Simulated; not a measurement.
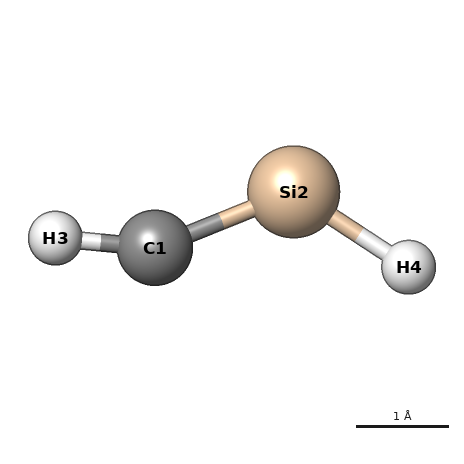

Atoms carry their numbers in the input. Computed geometry: PBE-D4/def2-SVP optimisation. No frequency run is at hand to confirm it as a minimum.

Estimate the angles Si2–C1–H3, C1–Si2–H4.

| angle | degrees |
| --- | --- |
| Si2–C1–H3 | 152.4 |
| C1–Si2–H4 | 124.2 |

The run behind this (4 atoms in its input) took 2.5 s of wall time on 2 threads of Arm Neoverse V2. The host was shared with other jobs. The program was a development build.
